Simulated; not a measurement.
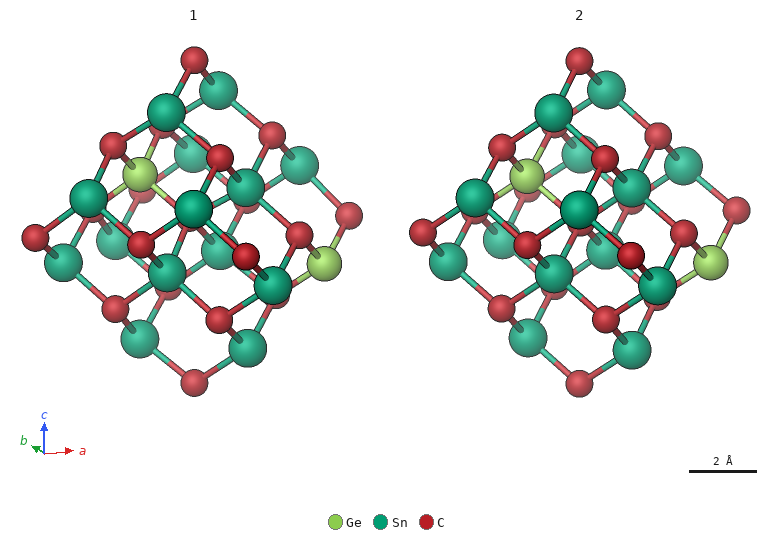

Two geometries of solid Ge$_{6}$Sn$_{26}$C$_{32}$ (a generated structure, set up in P1), drawn at one scale. One is the start of a relaxation, the other its converged end. The picture is a ball-and-stick view of the atoms within 5.0 Å of the atom that moves most (axes of the cell of the calculation (origin shifted)), seen slightly off an axis.

Level of theory: DFT, PBEsol, PAW, plane waves. (plane-wave cutoff 420 eV; k-point mesh 1 × 1 × 1; mesh shifted by (0.25, 0.25, 0.25); no spin polarisation; cell relaxed at fixed shape; force threshold 0.03 eV/Å; at most 80 steps)

**Which geometry has the lower energy?**

Structure 1 is the relaxed one. After 4 geometry steps the energy has fallen by 58.4 meV per atom. The largest force component goes from 2.5 to 0.016 eV/Å. Pressure: 1.91 GPa at the start and 0.03 GPa at the end. The largest move is that of a C atom, 0.21 Å along [−1 1 1]. By element the largest moves are C 0.21 Å, Ge 0.11 Å, Sn 0.10 Å. The lattice vectors keep their values. Some distances before and after: C–Ge 2.165 → 1.999 Å, C–Ge 2.190 → 2.028 Å, C–Ge 2.152 → 2.006 Å, C–Ge 2.166 → 2.020 Å. Bond angles that change, for instance: Sn–C–Sn 110.9° → 103.4°, Sn–C–Sn 110.5° → 103.9°, Ge–C–Sn 107.9° → 114.2°. The space group stays P1 (No. 1). Cost: 7.1 s on 1 × NVIDIA GB300 Max-Q with 8 threads of Arm Neoverse-V2, peak memory 2 GiB.
